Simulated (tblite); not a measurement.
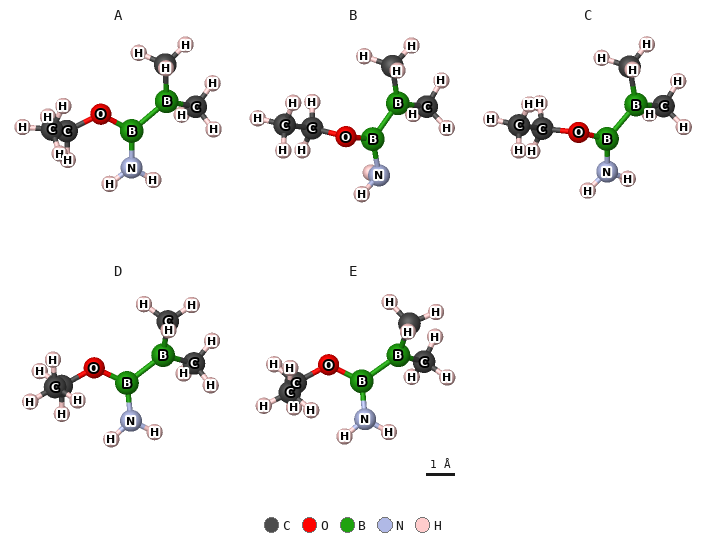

5 geometries from one relaxation of C4H13B2NO, in shuffled order. A ball-and-stick model, seen at a tilt.

Computed with GFN2-xTB geometry optimisation, gas phase in tblite. 

**Order the frames from highest to lowest energy.**

B, C, A, D, E. They are steps 0, 28, 50, 101, 184, at +146.6 kJ/mol, +48.5 kJ/mol, +19.5 kJ/mol, +4.64 kJ/mol relative to the last. After 184 geometry steps the energy has fallen by 146.6 kJ/mol. The O atom moves most after the best rigid fit: 1.70 Å. By element the largest moves are O 1.70 Å, H 1.64 Å, N 0.93 Å, C 0.76 Å, B 0.68 Å. Near-neighbour distances that change, for instance: B–N 1.535 → 1.413 Å, B–O 1.474 → 1.369 Å, H–N 1.040 → 1.006 Å, C–H 1.128 → 1.099 Å. Bond angles that change, for instance: B–N–H 106.9° → 124.9°, C–O–B 109.6° → 125.0°, B–N–H 107.6° → 122.5°. Among other motions, groups turn about C–O by about 105°, B–O by about 85°, B–B by about 55°. The run took 2.1 s on 1 thread of Arm Neoverse N1, with other jobs on the host.
